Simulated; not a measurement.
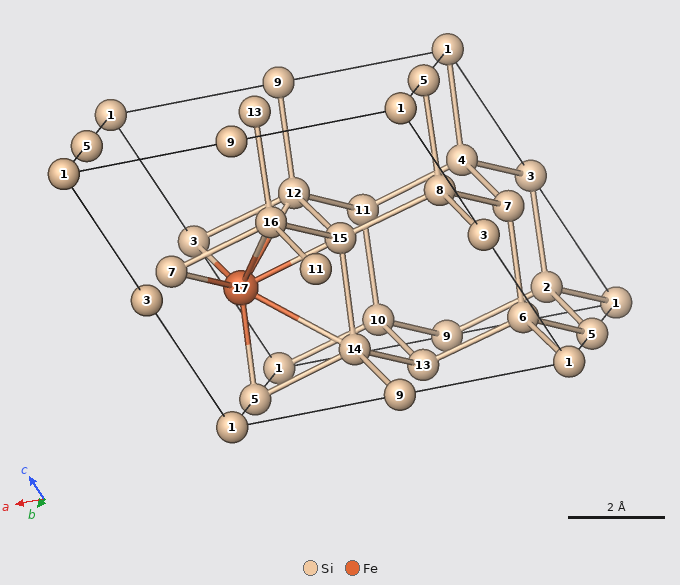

*The input geometry (ball-and-stick view of the cell of the calculation, seen at an oblique angle; atoms are numbered from 1 in the order of the input). An atom can appear more than once, as a periodic image.*

Near neighbours in the periodic cell (some may lie outside the picture): Si has 4 Si at 2.33 to 2.36 Å; Si has 1 Fe at 2.37 to 2.75 Å and 4 Si at 2.33 to 2.36 Å; Fe has 10 Si at 2.37 to 2.75 Å.

**FeSi16: nudged elastic band (part 1 of 3)**

FeSi16 (defect cell, 17 atoms in the cell), computed with DFT PBEsol, scalar-relativistic, plane waves, PAW, PAW set soft_1, spin-polarised.

The run did not end well. It belongs to a series of runs on one base structure; here: band between the two ends. Figures and captions count atoms from 1; the log counts them from 0 in places.

Input:
```yaml
crystal:
  lattice:
    - [0.0, 5.43, 5.43]
    - [5.43, 0.0, 5.43]
    - [5.43, 5.43, 0.0]
  atoms:
    - { symbol: Si, position: [-0.00226793, 0.00143604, 0.00137872] }
    - { symbol: Si, position: [0.1250236, 0.12492524, 0.12497489] }
    - { symbol: Si, position: [0.00184489, -0.00407036, 0.50185253] }
    - { symbol: Si, position: [0.12611676, 0.12251472, 0.62611571] }
    - { symbol: Si, position: [0.00176341, 0.50180735, -0.00385692] }
    - { symbol: Si, position: [0.12615451, 0.62614663, 0.12253217] }
    - { symbol: Si, position: [-0.00079247, 0.49924331, 0.4992148] }
    - { symbol: Si, position: [0.123362, 0.62313928, 0.62331977] }
    - { symbol: Si, position: [0.50060223, 0.0006454, 0.00061051] }
    - { symbol: Si, position: [0.62479187, 0.12475943, 0.12478602] }
    - { symbol: Si, position: [0.50137273, 0.00144388, 0.49772758] }
    - { symbol: Si, position: [0.62497814, 0.12491223, 0.62502734] }
    - { symbol: Si, position: [0.50140579, 0.49770698, 0.00141965] }
    - { symbol: Si, position: [0.62493022, 0.6250421, 0.12491916] }
    - { symbol: Si, position: [0.49619201, 0.5017881, 0.50175371] }
    - { symbol: Si, position: [0.62253543, 0.62615569, 0.62616223] }
    - { symbol: Fe, position: [0.8735625, 0.37324149, 0.37350411], spin: 1.6 }
magnetization:
  spin_polarized: true
basis:
  ecutwfc: 420.0
kpoints:
  mp_grid: { grid: [2, 2, 2] }
hamiltonian:
  xc: pbesol
  pseudopotentials: { kind: paw, paw: { folder: soft_1 } }
scf:
  occupations: { method: gaussian, width: 0.02 }
  lower_state_search: "off"
neb:
  images: 5
  f_tol: 0.03
  initial_path: idpp
  max_iterations: 28
  optimiser: lbfgs
  spring: 1.0
  final_atoms:
    - { symbol: Si, position: [0.00560001, -0.00471112, -0.00463254] }
    - { symbol: Si, position: [0.12139641, 0.12413233, 0.12399729] }
    - { symbol: Si, position: [-0.00173499, 0.00039448, 0.49881273] }
    - { symbol: Si, position: [0.12469743, 0.12690609, 0.6235063] }
    - { symbol: Si, position: [-0.0018002, 0.49885333, 0.00036496] }
    - { symbol: Si, position: [0.12472046, 0.62349929, 0.12684324] }
    - { symbol: Si, position: [-0.00263868, 0.50243258, 0.50253977] }
    - { symbol: Si, position: [0.12669927, 0.62544102, 0.62547836] }
    - { symbol: Si, position: [0.49900818, 0.00129786, 0.00135997] }
    - { symbol: Si, position: [0.63194357, 0.12350507, 0.12333217] }
    - { symbol: Si, position: [0.50290112, 0.00046444, 0.49786964] }
    - { symbol: Si, position: [0.62288188, 0.12752162, 0.62623938] }
    - { symbol: Si, position: [0.50290884, 0.49800365, 0.00043454] }
    - { symbol: Si, position: [0.62273664, 0.62603748, 0.12807406] }
    - { symbol: Si, position: [0.49951667, 0.50013347, 0.50072038] }
    - { symbol: Si, position: [0.62214412, 0.62552809, 0.62554511] }
    - { symbol: Fe, position: [1.2531199, 0.24718548, 0.24741868] }
  order_check: true
```

Hardware: 2 threads of Arm Neoverse N1, 24 GiB of memory available, shared host.

Command:
```bash
dft run input.yaml --threads 2 --pin off --max-ram 5120MiB --backend cpu --events-out ev --progress --plain --runs-dir out
```

Output:
```
Warning: neb: disabling space-group detection — the band's intermediate images generally break the endpoint symmetry, so no spatial operation reduces the k-mesh or symmetrises the density, except that a semilocal band can use its path's symmetry ahead of convergence; time reversal is kept, so that k and −k are solved as one point where they differ and the mesh holds both, and exact exchange and, on two spinor components, a DFT+U term hold to it where the run has them: on two components no moment then forms, and a state that bears one, which a typed moment (crystal.atoms[].spin; refused beside efield: under a hybrid functional) reaches, can lie lower, under hf by electronvolts; crystal.symmetry.detect: false (a key that needs symmetry detection or time reversal refuses this as the deck is read) with time_reversal: false beside it drops time reversal too
Warning: [file] the record states the generating functional pbe (its physics header spells it `PBE`), which answers neither for hamiltonian.xc's functional nor for the pbesol family's — results may be inconsistent (PPs are generated against a specific XC)
Warning: [file] the record states the generating functional pbe (its physics header spells it `PBE`), which answers neither for hamiltonian.xc's functional nor for the pbesol family's — results may be inconsistent (PPs are generated against a specific XC)
Engine: dft, aarch64-unknown-linux-gnu
Pseudopotentials: kind: paw
Pseudopotential: Si, paw, valence charge 4, recommended cutoff 420 eV (normal), [file]
Pseudopotential: Fe, paw, valence charge 16, recommended cutoff 420 eV (normal), [file]
Functional definition: PBEsol
  exchange = pbesol_x
  correlation = pbesol_c
parallel-image band execution: 2 concurrent image workers
NEB image 0
Crystal: 17 atoms, lattice volume = 320.206 Å³
Basis set: ecut = 420 eV, 6231 PW (Γ), exchange–correlation on 108×108×108 points (8 copies of the dense FFT grid, shifted against one another)
Bands: 58, of which v1, the nominal top of the filled ones, is band 40 counted from 1 (39 counted from 0)
Symmetry: 1 space group operations
k-points: 8
Non-local potential: Si, projectors of the file, l = 0: 2, l = 1: 2, l = 2: 1
Non-local potential: Fe, projectors of the file, l = 0: 3, l = 1: 2, l = 2: 3, l = 3: 1
PAW form: soft (Blöchl's): semilocal exchange-correlation on the pseudo side does not see the compensation charge
PAW frozen core: Si, regenerated for the run's functional, and the local potential with it (the file was generated under x = pbe(κ = 0.804, μ = 0.2195149727645171), c = pbe(β = 0.06672455060314922))
PAW frozen core: Fe, regenerated for the run's functional, and the local potential with it (the file was generated under x = pbe(κ = 0.804, μ = 0.2195149727645171), c = pbe(β = 0.06672455060314922))
PAW one-centre angular grid: Si, 110 points (default); XC on 64 Gauss nodes
PAW one-centre angular grid: Fe, 590 points (default); XC on 64 Gauss nodes
Initial density: superposition of atomic densities (chi_scale 0.1, normalization cell)
Starting moments: Σ|m| = 1.6 μB on 1 of 17 sites
Initial wavefunctions: pseudopotential atomic-orbital guess
Functional: x = pbesol(κ = 0.804, μ = 0.12345679012345678), c = pbesol(β = 0.046)
SCF iter   1: F=—  HF=-14394.793023 eV  |F-HF|=—  |Δ(HF+E_count)|=         —  Δρ=6.38e-2 (↑3.54e-2 ↓6.38e-2)  dr2=4.81e1  dr2_m=8.07e-1  M=1.500 μB ∫|m|=1.544 μB  β_m=0.30  ethr=3.10e-3  ⟨swp⟩=8.4  Hψ=4851  notcnv=0  defer=66
preconditioner: auto → Resta (q_TF=auto, 2.165 Å⁻¹)  ε∞=6.0  [insulator: Δε(μ)=0.024 eV  Ē_g=7.849 eV  σ=0.020 eV  W_gap=0.54  n_scr=58 (ndim 8)  ℏωp=17.6 eV  f_vac=0.000  D(μ)=12.41/eV (n_scr^D=112)  ε∞_Penn≈6.0]
spin=Collinear: Resta preconditioning applied to the charge; magnetization (m = ρ↑ − ρ↓) channel mixes plain (no charge-response kernel on spin).
SCF iter   2: F=—  HF=-14400.573636 eV  |F-HF|=—  |Δ(HF+E_count)|=    5.78e0  Δρ=1.31e-1 (↑1.31e-1 ↓9.24e-2)  dr2=2.01e2  dr2_m=1.13e0  M=1.000 μB ∫|m|=1.055 μB  β_m=0.30  ethr=3.10e-3  ⟨swp⟩=5.0  Hψ=2190  notcnv=0  defer=173
SCF iter   3: F=—  HF=-14391.744692 eV  |F-HF|=—  |Δ(HF+E_count)|=    8.83e0  Δρ=2.68e-2 (↑2.57e-2 ↓2.68e-2)  dr2=1.52e1  dr2_m=3.48e-2  M=1.750 μB ∫|m|=1.817 μB  β_m=0.30  ethr=3.10e-3  ⟨swp⟩=3.9  Hψ=2063  notcnv=0  defer=161
SCF iter   4: F=—  HF=-14390.803585 eV  |F-HF|=—  |Δ(HF+E_count)|=   9.41e-1  Δρ=3.59e-2 (↑2.48e-2 ↓3.59e-2)  dr2=1.84e1  dr2_m=9.94e-2  M=1.500 μB ∫|m|=1.846 μB  β_m=1.00  ethr=3.10e-3  ⟨swp⟩=3.6  Hψ=1888  notcnv=0  defer=161
SCF iter   5: F=—  HF=-14390.127314 eV  |F-HF|=—  |Δ(HF+E_count)|=   6.76e-1  Δρ=9.35e-3 (↑2.43e-3 ↓9.35e-3)  dr2=2.43e-1  dr2_m=7.59e-2  M=1.495 μB ∫|m|=1.760 μB  β_m=0.30  ethr=3.10e-3  ⟨swp⟩=2.4  Hψ=1228  notcnv=0  defer=161
SCF iter   6: F=—  HF=-14390.413601 eV  |F-HF|=—  |Δ(HF+E_count)|=   2.86e-1  Δρ=1.98e-2 (↑1.91e-2 ↓1.98e-2)  dr2=6.11e0  dr2_m=2.97e-3  M=1.500 μB ∫|m|=1.895 μB  β_m=1.00  ethr=3.04e-4  ⟨swp⟩=3.0  Hψ=1722  notcnv=0  defer=162
SCF iter   7: F=—  HF=-14390.150698 eV  |F-HF|=—  |Δ(HF+E_count)|=   2.63e-1  Δρ=6.63e-3 (↑1.29e-3 ↓6.63e-3)  dr2=1.74e-1  dr2_m=3.98e-2  M=1.496 μB ∫|m|=1.788 μB  β_m=0.30  ethr=3.04e-4  ⟨swp⟩=3.1  Hψ=1904  notcnv=0  defer=162
SCF iter   8: F=—  HF=-14390.155134 eV  |F-HF|=—  |Δ(HF+E_count)|=   4.44e-3  Δρ=4.01e-3 (↑1.46e-3 ↓4.01e-3)  dr2=4.52e-2  dr2_m=2.13e-2  M=1.498 μB ∫|m|=1.786 μB  β_m=0.30  ethr=2.17e-4  ⟨swp⟩=2.1  Hψ=930  notcnv=0  defer=160
SCF iter   9: F=—  HF=-14390.159184 eV  |F-HF|=—  |Δ(HF+E_count)|=   4.05e-3  Δρ=2.94e-3 (↑1.20e-3 ↓2.94e-3)  dr2=1.68e-2  dr2_m=1.21e-2  M=1.499 μB ∫|m|=1.782 μB  β_m=0.30  ethr=5.65e-5  ⟨swp⟩=1.8  Hψ=782  notcnv=0  defer=160
SCF iter  10: F=—  HF=-14390.161308 eV  |F-HF|=—  |Δ(HF+E_count)|=   2.12e-3  Δρ=1.81e-3 (↑1.30e-3 ↓1.81e-3)  dr2=1.73e-3  dr2_m=7.08e-3  M=1.498 μB ∫|m|=1.778 μB  β_m=0.30  ethr=2.10e-5  ⟨swp⟩=2.0  Hψ=876  notcnv=0  defer=160
SCF iter  11: F=—  HF=-14390.162790 eV  |F-HF|=—  |Δ(HF+E_count)|=   1.48e-3  Δρ=1.23e-3 (↑1.23e-3 ↓1.22e-3)  dr2=9.85e-6  dr2_m=4.38e-3  M=1.498 μB ∫|m|=1.774 μB  β_m=0.30  ethr=2.16e-6  ⟨swp⟩=1.6  Hψ=880  notcnv=0  defer=160
Mixer restart at iter 11: flushing history
spin-set hold released at iteration 11 (site moments contracting): the magnetisation degrees of freedom join the quasi-Newton model from the next iteration; the mixer history was flushed
SCF iter  12: F=—  HF=-14390.163658 eV  |F-HF|=—  |Δ(HF+E_count)|=   8.68e-4  Δρ=1.02e-3 (↑9.55e-4 ↓1.02e-3)  dr2=2.31e-5  dr2_m=2.85e-3  M=1.498 μB ∫|m|=1.770 μB  β_m=0.51  ethr=1.23e-8  ⟨swp⟩=3.2  Hψ=1790  notcnv=0  defer=160
SCF iter  13: F=—  HF=-14390.165707 eV  |F-HF|=—  |Δ(HF+E_count)|=   2.05e-3  Δρ=1.17e-3 (↑1.17e-3 ↓6.94e-4)  dr2=1.37e-2  dr2_m=1.75e-4  M=1.495 μB ∫|m|=1.755 μB  β_m=0.23  ethr=1.23e-8  ⟨swp⟩=3.9  Hψ=2277  notcnv=0  defer=160  recentre
SCF iter  14: F=—  HF=-14390.164866 eV  |F-HF|=—  |Δ(HF+E_count)|=   8.41e-4  Δρ=4.61e-4 (↑4.01e-4 ↓4.61e-4)  dr2=2.16e-5  dr2_m=5.45e-4  M=1.498 μB ∫|m|=1.759 μB  β_m=0.64  ethr=1.23e-8  ⟨swp⟩=3.9  Hψ=2230  notcnv=0  defer=160
SCF iter  15: F=—  HF=-14390.165076 eV  |F-HF|=—  |Δ(HF+E_count)|=   2.10e-4  Δρ=8.53e-5 (↑4.09e-5 ↓8.53e-5)  dr2=1.40e-5  dr2_m=1.05e-5  M=1.498 μB ∫|m|=1.746 μB  β_m=0.82  ethr=1.23e-8  ⟨swp⟩=3.9  Hψ=1916  notcnv=0  defer=160
SCF iter  16: F=—  HF=-14390.165120 eV  |F-HF|=—  |Δ(HF+E_count)|=   4.32e-5  Δρ=2.25e-5 (↑2.25e-5 ↓1.59e-5)  dr2=3.35e-6  dr2_m=4.32e-7  M=1.497 μB ∫|m|=1.742 μB  β_m=0.91  ethr=1.23e-8  ⟨swp⟩=2.2  Hψ=1396  notcnv=0  defer=160
SCF iter  17: F=—  HF=-14390.165120 eV  |F-HF|=—  |Δ(HF+E_count)|=   6.51e-7  Δρ=1.04e-5 (↑9.28e-6 ↓1.04e-5)  dr2=1.28e-6  dr2_m=1.49e-8  M=1.497 μB ∫|m|=1.742 μB  β_m=0.81  ethr=4.19e-9  ⟨swp⟩=2.0  Hψ=995  notcnv=0  defer=160
SCF iter  18: F=-14390.165120 eV  HF=-14390.165120 eV  |F-HF|=5.17e-8  |Δ(HF+E_count)|=   5.31e-8  Δρ=2.48e-6 (↑1.79e-6 ↓2.48e-6)  dr2=5.42e-8  dr2_m=2.68e-9  M=1.497 μB ∫|m|=1.742 μB  ethr=1.25e-10  ⟨swp⟩=3.0  Hψ=2786  notcnv=0
SCF 1 converged in 18 iterations: F = -14390.165120 eV  dr2 = 5.42e-8
  greatest PAW one-centre occupation: 1.001 electrons in one spin orbital (limit 2), on the Fe atom at site 16 (counted from 0), in its partial waves of l = 1
NSCF: frozen V_eff on 8 k-points
NEB image 6
SCF iter   1: F=—  HF=-14394.797553 eV  |F-HF|=—  |Δ(HF+E_count)|=         —  Δρ=6.39e-2 (↑3.54e-2 ↓6.39e-2)  dr2=4.81e1  dr2_m=8.10e-1  M=1.500 μB ∫|m|=1.544 μB  β_m=0.30  ethr=3.10e-3  ⟨swp⟩=8.2  Hψ=4845  notcnv=0  defer=75
preconditioner: auto → Kerker (q_TF=auto, 2.165 Å⁻¹)  [metal: Δε(μ)=0.006 eV  Ē_g=7.846 eV  σ=0.020 eV  W_gap=0.17  n_scr=58 (ndim 8)  ℏωp=17.6 eV  f_vac=0.000  D(μ)=14.52/eV (n_scr^D=136)]
spin=Collinear: Kerker preconditioning applied to the charge; magnetization (m = ρ↑ − ρ↓) channel mixes plain (no charge-response kernel on spin).
SCF iter   2: F=—  HF=-14396.466675 eV  |F-HF|=—  |Δ(HF+E_count)|=    1.67e0  Δρ=8.78e-2 (↑8.78e-2 ↓7.89e-2)  dr2=9.73e1  dr2_m=9.50e-2  M=1.948 μB ∫|m|=2.101 μB  β_m=1.00  ethr=3.10e-3  ⟨swp⟩=4.6  Hψ=2216  notcnv=0  defer=163
SCF iter   3: F=—  HF=-14391.798122 eV  |F-HF|=—  |Δ(HF+E_count)|=    4.67e0  Δρ=2.62e-2 (↑2.47e-2 ↓2.62e-2)  dr2=1.48e1  dr2_m=6.30e-2  M=1.750 μB ∫|m|=1.854 μB  β_m=0.30  ethr=3.10e-3  ⟨swp⟩=3.9  Hψ=2179  notcnv=0  defer=142
[...]
Mixer restart at iter 10: flushing history
spin-set hold released at iteration 10 (site moments contracting): the magnetisation degrees of freedom join the quasi-Newton model from the next iteration; the mixer history was flushed
NSCF: frozen V_eff on 8 k-points
WARN: NEB end point (image 0): max|allowed force component| = 1.819e-1 eV/Å (the criterion of neb.relax_end_points is 1.000e-2). That is over neb.f_tol: it is no minimum, so the barrier can be far off. Relax it first
WARN: NEB end point (image 6): max|allowed force component| = 1.710e-1 eV/Å (the criterion of neb.relax_end_points is 1.000e-2). That is over neb.f_tol: it is no minimum, so the barrier can be far off. Relax it first
```

Run time: the PBEsol path search behind this (17 atoms in its input) lasted 12 min of wall time on 2 threads of Arm Neoverse N1. The machine was shared with other jobs. The program was a development build.
